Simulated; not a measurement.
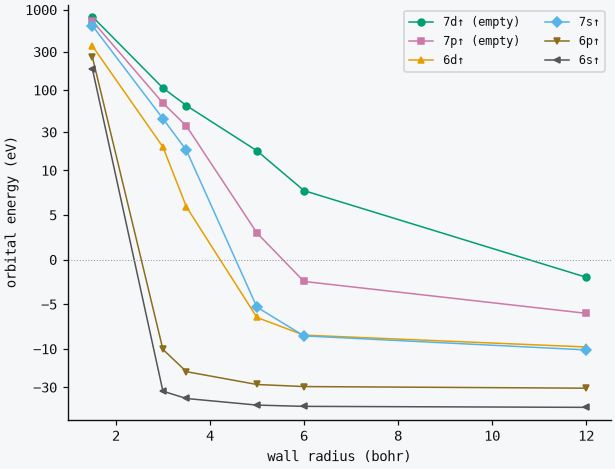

Th⁺ (Z = 90, 89 electrons) in the configuration [Rn] 6d1 7s2 (high spin). It is put inside a hard spherical wall of varying radius. The calculation used the in-house radial solver at this level: scalar-relativistic Kohn-Sham, PBE, spin-polarised, spherical densities, finite nucleus. The plot shows the outer orbital energies (spin up), on a scale that is linear within ±10 eV and logarithmic beyond.

### How do the levels move, and do any cross?

The levels rise as the wall closes in: 6d↑ goes from −9.78 eV at 12 bohr to 354.3 eV at 1.5 bohr and passes zero between 5 and 3.5 bohr. On compression 6d↑ drops below 7s↑ between 6 and 5 bohr; the level of higher l rises less. The fastest to rise is 7d↑ (by 824.1 eV), the slowest 6s↑ (by 237.6 eV): the wall presses hardest on the most extended orbitals.

Cost: 6 timed runs behind this took 0.29 to 0.32 s of wall time each (median 0.29 s), on one thread (processor not recorded).
